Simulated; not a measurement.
**Run report: Si₂H₆ClO₂F₃, geometry relaxation (part 2 of 2)**

Si₂H₆ClO₂F₃; RKS PBE0-D4/def2-TZVP. The geometry is a transition state displaced along its imaginary mode. The reaction was set up to form Si1–O8, H7–F10 and O2–H9 and to break Si1–O2, H7–O8 and H9–F10 (atoms counted from 1 in the order of the input); sticks are drawn by distance alone.

Geometry of the input (Å):
```
Si -0.1931  0.5758  1.1995
O  0.0193  -0.1509  -0.5544
Si -1.1141  -0.1945  -1.8325
F  -0.0544  2.0274  0.5433
F  -0.2492  1.0440  2.7449
Cl -2.1341  -0.1541  1.1744
H  1.9247  -0.6847  0.4359
O  1.2178  -0.3076  1.4668
H  0.8167  -0.4575  -0.6789
F  2.2612  -0.9409  -0.3066
H  -1.9402  -1.4087  -1.7162
H  -0.2368  -0.2518  -3.0180
H  -1.9159  1.0420  -1.7923
H  1.5981  -0.1384  2.3344
```

Trajectory as extended XYZ, continued:
```
14
Properties=species:S:1:pos:R:3:forces:R:3 step=6 energy=-40612.19225
Si   -0.2142    0.6229    1.2440    0.0022   0.0247   0.0472
O    -0.0097   -0.1597   -0.5701    0.0184   0.0065   0.0053
Si   -1.1359   -0.1937   -1.8336    0.0007  -0.0046  -0.0435
F    -0.0526    2.0289    0.5145   -0.0131  -0.1279   0.1662
F    -0.2937    1.1546    2.7741    0.0243   0.0651  -0.1296
Cl   -2.1119   -0.1798    1.2162    0.0344   0.0078  -0.0197
H     2.0945   -0.7749    0.4592    0.0693  -0.0367  -0.1080
O     1.1666   -0.2882    1.5370   -0.0839   0.0658  -0.0109
H     0.9098   -0.4548   -0.7832   -0.0647   0.0097   0.0025
F     2.3984   -0.9723   -0.4453    0.0350  -0.0053   0.0886
H    -1.9687   -1.4091   -1.7348   -0.0120   0.0011   0.0030
H    -0.3050   -0.2375   -3.0595   -0.0018   0.0015  -0.0087
H    -1.9358    1.0429   -1.7648   -0.0123  -0.0029   0.0016
H     1.4581   -0.1794    2.4466    0.0035  -0.0046   0.0060
14
Properties=species:S:1:pos:R:3:forces:R:3 step=7 energy=-40612.19553
Si   -0.2146    0.6256    1.2565   -0.0392   0.0345   0.0024
O    -0.0110   -0.1571   -0.5715   -0.0153  -0.0173  -0.1308
Si   -1.1348   -0.1943   -1.8438    0.0594   0.0082   0.0831
F    -0.0542    2.0278    0.5276   -0.0085  -0.0223   0.0561
F    -0.2872    1.1702    2.7805   -0.0096   0.0230  -0.0578
Cl   -2.1048   -0.1852    1.2248   -0.0042   0.0018   0.0090
H     2.1063   -0.7786    0.4551    0.0345  -0.0291  -0.0870
O     1.1620   -0.2836    1.5406    0.0280  -0.0172   0.0132
H     0.9075   -0.4593   -0.7807   -0.1285   0.0353   0.0014
F     2.4009   -0.9784   -0.4485    0.0486  -0.0066   0.0918
H    -1.9721   -1.4073   -1.7445    0.0102  -0.0070   0.0033
H    -0.3061   -0.2360   -3.0717    0.0035  -0.0012   0.0087
H    -1.9437    1.0371   -1.7760    0.0098   0.0036   0.0065
H     1.4515   -0.1808    2.4518    0.0115  -0.0056   0.0002
14
Properties=species:S:1:pos:R:3:forces:R:3 step=8 energy=-40612.19552 accepted=F
Si   -0.2285    0.6331    1.2741    0.1102  -0.0224  -0.0255
O    -0.0108   -0.1588   -0.5784   -0.0937   0.0194  -0.0929
Si   -1.1288   -0.1930   -1.8520    0.0536  -0.0006   0.0676
F    -0.0732    2.0286    0.5334   -0.0286  -0.0271   0.0649
F    -0.2911    1.1793    2.7958   -0.0014   0.0197  -0.0688
Cl   -2.1096   -0.1887    1.2445    0.0153  -0.0036  -0.0242
H     2.1093   -0.7903    0.4548    0.0165  -0.0263  -0.1194
O     1.1538   -0.2762    1.5349    0.0201   0.0007   0.0073
H     0.9057   -0.4618   -0.7812   -0.0963   0.0148  -0.0092
F     2.4124   -1.0004   -0.4422    0.0208   0.0095   0.1158
H    -1.9678   -1.4054   -1.7529    0.0050  -0.0020   0.0001
H    -0.3078   -0.2326   -3.0857    0.0062  -0.0005   0.0191
H    -1.9374    1.0388   -1.7796    0.0036   0.0014   0.0074
H     1.4739   -0.1726    2.4348   -0.0313   0.0169   0.0577
14
Properties=species:S:1:pos:R:3:forces:R:3 step=9 energy=-40612.19763
Si   -0.2190    0.6288    1.2618    0.0334  -0.0115   0.0591
O    -0.0167   -0.1551   -0.5789    0.0809   0.0249   0.0979
Si   -1.1319   -0.1937   -1.8438   -0.1204   0.0003  -0.1027
F    -0.0589    2.0287    0.5342   -0.0050   0.0238  -0.0305
F    -0.2882    1.1797    2.7816   -0.0277   0.0036  -0.0006
Cl   -2.1039   -0.1882    1.2273   -0.0192  -0.0027   0.0178
H     2.1162   -0.7854    0.4500   -0.0101   0.0016   0.0318
O     1.1586   -0.2812    1.5404    0.0002  -0.0079   0.0108
H     0.8962   -0.4596   -0.7852    0.0154  -0.0043  -0.0151
F     2.4124   -0.9867   -0.4465    0.0552  -0.0255  -0.0330
H    -1.9688   -1.4074   -1.7442    0.0062  -0.0043  -0.0054
H    -0.3048   -0.2348   -3.0730   -0.0005  -0.0004   0.0027
H    -1.9429    1.0366   -1.7749    0.0060   0.0022  -0.0007
H     1.4517   -0.1818    2.4514   -0.0144   0.0005  -0.0319
14
Properties=species:S:1:pos:R:3:forces:R:3 step=10 energy=-40612.19890
Si   -0.2217    0.6319    1.2687    0.0417  -0.0185   0.0182
O    -0.0163   -0.1554   -0.5828    0.0728  -0.0094   0.0202
Si   -1.1377   -0.1913   -1.8492   -0.0006  -0.0051  -0.0150
F    -0.0679    2.0289    0.5334   -0.0047   0.0070  -0.0079
F    -0.2936    1.1853    2.7863   -0.0066   0.0110   0.0040
Cl   -2.1036   -0.1911    1.2356   -0.0058  -0.0085  -0.0056
H     2.1278   -0.7940    0.4522    0.0086  -0.0086  -0.0372
O     1.1574   -0.2762    1.5419   -0.0154  -0.0086  -0.0628
H     0.8959   -0.4619   -0.7896   -0.0567   0.0169  -0.0026
F     2.4353   -1.0015   -0.4390   -0.0265   0.0112   0.0500
H    -1.9723   -1.4069   -1.7521    0.0004   0.0041   0.0039
H    -0.3127   -0.2305   -3.0798   -0.0022   0.0026   0.0017
H    -1.9456    1.0406   -1.7756    0.0003  -0.0035   0.0054
H     1.4551   -0.1779    2.4504   -0.0052   0.0094   0.0275
14
Properties=species:S:1:pos:R:3:forces:R:3 step=11 energy=-40612.19905
Si   -0.2206    0.6320    1.2684    0.0052  -0.0019  -0.0029
O    -0.0136   -0.1552   -0.5827   -0.0798   0.0223  -0.0092
Si   -1.1377   -0.1910   -1.8493    0.0259  -0.0006   0.0236
F    -0.0687    2.0285    0.5313   -0.0052   0.0061   0.0026
F    -0.2940    1.1868    2.7854   -0.0011   0.0071  -0.0013
Cl   -2.1020   -0.1934    1.2347    0.0012  -0.0041  -0.0041
H     2.1273   -0.7950    0.4527   -0.0137   0.0061   0.0335
O     1.1571   -0.2758    1.5403    0.0162  -0.0057   0.0303
H     0.8956   -0.4610   -0.7904    0.0468  -0.0174  -0.0216
F     2.4349   -1.0031   -0.4359    0.0176  -0.0135  -0.0371
H    -1.9719   -1.4067   -1.7512    0.0027   0.0019   0.0021
H    -0.3140   -0.2284   -3.0807   -0.0017   0.0013   0.0020
H    -1.9460    1.0404   -1.7726    0.0011  -0.0023   0.0034
H     1.4537   -0.1779    2.4503   -0.0150   0.0008  -0.0214
14
Properties=species:S:1:pos:R:3:forces:R:3 step=12 energy=-40612.19918
Si   -0.2203    0.6320    1.2670   -0.0014   0.0002  -0.0019
O    -0.0134   -0.1543   -0.5828   -0.0078   0.0060  -0.0017
Si   -1.1374   -0.1908   -1.8478    0.0026   0.0001   0.0045
F    -0.0684    2.0289    0.5307   -0.0038   0.0062   0.0001
F    -0.2948    1.1873    2.7840   -0.0012   0.0023  -0.0020
Cl   -2.1015   -0.1945    1.2323    0.0010  -0.0016   0.0021
H     2.1270   -0.7956    0.4528   -0.0016  -0.0025  -0.0020
O     1.1572   -0.2759    1.5404    0.0086  -0.0070   0.0046
H     0.8966   -0.4608   -0.7917    0.0071  -0.0030  -0.0065
F     2.4347   -1.0042   -0.4369   -0.0012  -0.0015   0.0037
H    -1.9710   -1.4067   -1.7488    0.0021  -0.0002  -0.0012
H    -0.3141   -0.2275   -3.0795   -0.0021   0.0008  -0.0002
H    -1.9464    1.0400   -1.7700    0.0003  -0.0008   0.0005
H     1.4516   -0.1780    2.4506   -0.0026   0.0010  -0.0001
14
Properties=species:S:1:pos:R:3:forces:R:3 step=13 energy=-40612.19928
Si   -0.2197    0.6337    1.2657   -0.0025   0.0019  -0.0019
O    -0.0100   -0.1497   -0.5846   -0.0037   0.0035  -0.0068
Si   -1.1367   -0.1896   -1.8470   -0.0038   0.0021  -0.0013
F    -0.0716    2.0319    0.5303   -0.0033  -0.0033   0.0036
F    -0.2967    1.1889    2.7826    0.0016   0.0008  -0.0026
Cl   -2.0985   -0.1990    1.2304    0.0031   0.0015   0.0026
H     2.1256   -0.8021    0.4542   -0.0016   0.0005  -0.0005
O     1.1584   -0.2730    1.5403    0.0025  -0.0012   0.0025
H     0.8987   -0.4601   -0.7937    0.0058  -0.0020   0.0019
F     2.4330   -1.0134   -0.4348   -0.0012  -0.0023   0.0017
H    -1.9661   -1.4081   -1.7471    0.0019  -0.0026  -0.0014
H    -0.3176   -0.2223   -3.0815    0.0010   0.0004   0.0020
H    -1.9494    1.0384   -1.7657   -0.0002   0.0006   0.0000
H     1.4506   -0.1756    2.4512    0.0005   0.0002   0.0000
14
Properties=species:S:1:pos:R:3:forces:R:3 step=14 energy=-40612.19936
Si   -0.2194    0.6359    1.2651   -0.0014   0.0041  -0.0012
O    -0.0073   -0.1442   -0.5868    0.0041   0.0013  -0.0007
Si   -1.1361   -0.1877   -1.8469    0.0019  -0.0003  -0.0077
F    -0.0769    2.0351    0.5303   -0.0019  -0.0072   0.0033
F    -0.2971    1.1914    2.7818    0.0032  -0.0002   0.0007
Cl   -2.0950   -0.2038    1.2314    0.0032   0.0012  -0.0008
H     2.1226   -0.8101    0.4553   -0.0023   0.0013   0.0045
O     1.1602   -0.2688    1.5399   -0.0022   0.0026  -0.0037
H     0.8999   -0.4599   -0.7950   -0.0031  -0.0013   0.0072
F     2.4286   -1.0273   -0.4325   -0.0002  -0.0010  -0.0026
H    -1.9576   -1.4118   -1.7491   -0.0019  -0.0006   0.0003
H    -0.3187   -0.2137   -3.0828   -0.0002   0.0017   0.0003
H    -1.9546    1.0361   -1.7615   -0.0015  -0.0012   0.0004
H     1.4515   -0.1710    2.4511    0.0022  -0.0004   0.0001
14
Properties=species:S:1:pos:R:3:forces:R:3 step=15 energy=-40612.19942
Si   -0.2192    0.6387    1.2652   -0.0027   0.0062  -0.0041
O    -0.0050   -0.1385   -0.5885    0.0050  -0.0014  -0.0085
Si   -1.1345   -0.1859   -1.8483    0.0027   0.0037   0.0015
F    -0.0842    2.0387    0.5305   -0.0003  -0.0097   0.0032
F    -0.2967    1.1946    2.7817    0.0013  -0.0027   0.0016
Cl   -2.0906   -0.2099    1.2328    0.0010   0.0022   0.0032
H     2.1193   -0.8194    0.4570   -0.0005   0.0013   0.0031
O     1.1626   -0.2628    1.5390   -0.0023   0.0043  -0.0067
H     0.9002   -0.4619   -0.7938   -0.0071  -0.0019   0.0056
F     2.4232   -1.0444   -0.4297   -0.0027   0.0015   0.0001
H    -1.9493   -1.4148   -1.7528    0.0022  -0.0019  -0.0015
H    -0.3189   -0.2021   -3.0857   -0.0009  -0.0010   0.0023
H    -1.9612    1.0320   -1.7572    0.0020   0.0002   0.0002
H     1.4543   -0.1644    2.4500    0.0023  -0.0007   0.0000
14
Properties=species:S:1:pos:R:3:forces:R:3 step=16 energy=-40612.19947
Si   -0.2199    0.6407    1.2657   -0.0035   0.0070  -0.0017
O    -0.0043   -0.1349   -0.5896    0.0051  -0.0022  -0.0038
Si   -1.1327   -0.1835   -1.8499    0.0029  -0.0001  -0.0008
F    -0.0924    2.0410    0.5306   -0.0001  -0.0087   0.0007
F    -0.2956    1.1968    2.7822    0.0025  -0.0017   0.0034
Cl   -2.0879   -0.2150    1.2382    0.0024   0.0003  -0.0036
H     2.1164   -0.8261    0.4581    0.0010   0.0008  -0.0029
O     1.1649   -0.2568    1.5372    0.0012   0.0025  -0.0065
H     0.8986   -0.4669   -0.7914   -0.0077  -0.0013   0.0043
F     2.4177   -1.0587   -0.4277   -0.0057   0.0032   0.0056
H    -1.9411   -1.4172   -1.7588   -0.0007   0.0021   0.0006
H    -0.3175   -0.1927   -3.0876   -0.0007   0.0011   0.0019
H    -1.9645    1.0306   -1.7541    0.0017  -0.0024   0.0006
H     1.4582   -0.1571    2.4475    0.0014  -0.0006   0.0022
14
Properties=species:S:1:pos:R:3:forces:R:3 step=17 energy=-40612.19951
Si   -0.2206    0.6417    1.2662   -0.0017   0.0055  -0.0037
O    -0.0042   -0.1337   -0.5900    0.0073  -0.0021   0.0004
Si   -1.1312   -0.1812   -1.8513    0.0014   0.0002   0.0003
F    -0.1008    2.0419    0.5297    0.0002  -0.0056   0.0008
F    -0.2949    1.1985    2.7826   -0.0016  -0.0022   0.0010
Cl   -2.0847   -0.2217    1.2409   -0.0010   0.0008   0.0030
H     2.1147   -0.8299    0.4592   -0.0015   0.0008  -0.0002
O     1.1679   -0.2504    1.5357    0.0041   0.0019  -0.0005
H     0.8959   -0.4746   -0.7885   -0.0010  -0.0014   0.0009
F     2.4123   -1.0708   -0.4256   -0.0018   0.0013   0.0004
H    -1.9368   -1.4172   -1.7642   -0.0011   0.0044  -0.0007
H    -0.3156   -0.1845   -3.0886   -0.0017   0.0003   0.0001
H    -1.9651    1.0310   -1.7510    0.0003  -0.0035  -0.0003
H     1.4630   -0.1491    2.4453   -0.0018  -0.0005  -0.0013
14
Properties=species:S:1:pos:R:3:forces:R:3 step=18 energy=-40612.19953
Si   -0.2216    0.6417    1.2664   -0.0017   0.0041   0.0016
O    -0.0037   -0.1348   -0.5902   -0.0024  -0.0028   0.0022
Si   -1.1289   -0.1787   -1.8529   -0.0088   0.0019   0.0010
F    -0.1099    2.0412    0.5276    0.0003  -0.0017   0.0000
F    -0.2951    1.1995    2.7824    0.0007   0.0015   0.0009
Cl   -2.0823   -0.2287    1.2464    0.0016  -0.0024  -0.0038
H     2.1139   -0.8316    0.4602   -0.0015  -0.0003   0.0023
O     1.1715   -0.2437    1.5343    0.0050   0.0000   0.0018
H     0.8939   -0.4840   -0.7856    0.0050  -0.0011  -0.0005
F     2.4084   -1.0809   -0.4234   -0.0001   0.0003  -0.0023
H    -1.9365   -1.4138   -1.7699    0.0036   0.0003  -0.0008
H    -0.3135   -0.1777   -3.0903   -0.0004  -0.0011   0.0005
H    -1.9638    1.0323   -1.7482    0.0025   0.0013   0.0001
H     1.4677   -0.1407    2.4434   -0.0039  -0.0001  -0.0031
14
Properties=species:S:1:pos:R:3:forces:R:3 step=19 energy=-40612.19955
Si   -0.2218    0.6415    1.2662    0.0003   0.0006  -0.0001
O    -0.0036   -0.1362   -0.5898   -0.0010  -0.0018  -0.0011
Si   -1.1290   -0.1779   -1.8525   -0.0038  -0.0007  -0.0007
F    -0.1117    2.0405    0.5265   -0.0002  -0.0002   0.0005
F    -0.2956    1.1999    2.7820   -0.0007   0.0006  -0.0011
Cl   -2.0813   -0.2315    1.2461   -0.0004  -0.0005   0.0005
H     2.1139   -0.8316    0.4605    0.0000   0.0003   0.0008
O     1.1725   -0.2421    1.5342    0.0022  -0.0005   0.0007
H     0.8937   -0.4862   -0.7853    0.0033   0.0005  -0.0002
F     2.4082   -1.0817   -0.4230   -0.0004  -0.0006  -0.0005
H    -1.9373   -1.4124   -1.7708    0.0005   0.0005   0.0010
H    -0.3140   -0.1776   -3.0901    0.0010   0.0009   0.0000
H    -1.9620    1.0343   -1.7470    0.0007   0.0008   0.0006
H     1.4681   -0.1391    2.4435   -0.0015   0.0001  -0.0004
```

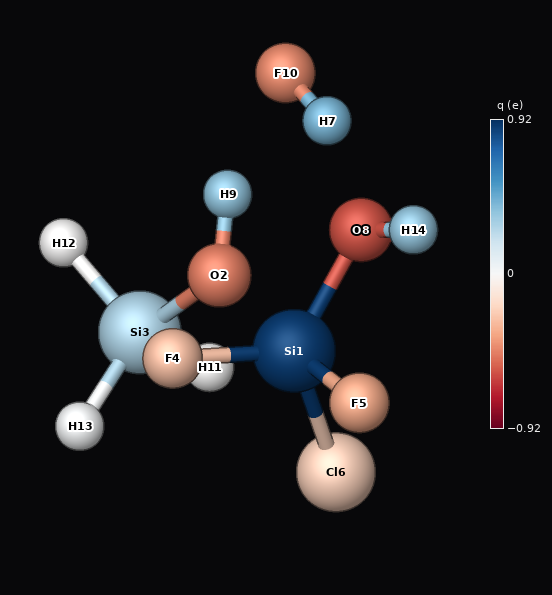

Mulliken charges, as the colour of each atom (ball-and-stick view, seen at a tilt; atoms are numbered from 1 in the order of the input). By element: Si +0.28 to +0.87, O −0.58 to −0.47, F −0.43 to −0.27, Cl −0.21 and H −0.01 to +0.42 e.

Summary:

| quantity | value |
| --- | --- |
| outcome | converged |
| total energy | −40612.1996 eV |
| mean-field energy | −40611.8592 eV |
| dispersion energy | −0.3403 eV |
| SCF solution under orbital rotations | stable |
| largest force (length of the vector) at the end | 0.004 eV/Å |
| dipole moment | 1.82 D |
| hardware | 4 CPU threads and a GPU, shared host |
| wall time | 29 s (CPU time 51 s) |
| peak memory | 0.96 GiB |

Hardware: one NVIDIA H100 GPU, with 4 threads of AMD EPYC 7R13. The machine and GPU were shared with other jobs. The program was a development build.
